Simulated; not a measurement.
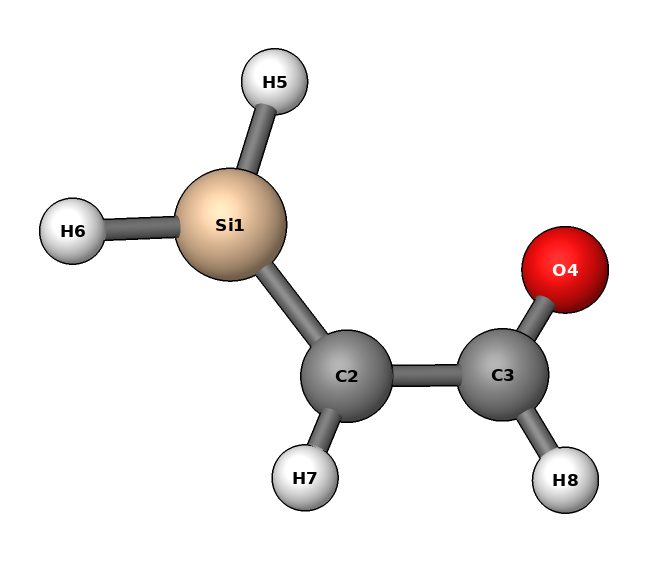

The questions are on Mulliken charges. The geometry was computed by an optimisation with PBE0-D4/def2-TZVP. No frequency run is at hand to confirm it as a minimum. Properties computed with RKS PBE0-D4/def2-TZVP.

### Which atom carries the highest charge (most positive or least negative)?

Si1 (0.25 e).

### And the lowest?

C2, O4 (−0.33 e).

List the Mulliken charges.

| atom | value (e) |
| --- | --- |
| Si1 | 0.25 |
| C2 | −0.33 |
| C3 | 0.13 |
| O4 | −0.33 |
| H5 | 0.04 |
| H6 | 0.02 |
| H7 | 0.14 |
| H8 | 0.07 |

Mulliken values depend strongly on the basis set and can even reverse the polarity of a bond.

Time and hardware: the PBE0-D4/def2-TZVP run behind this (8 atoms in its input) took 18 s of wall time on 2 threads of Arm Neoverse V2. The host was shared, so the time is rough. The program was a development build.
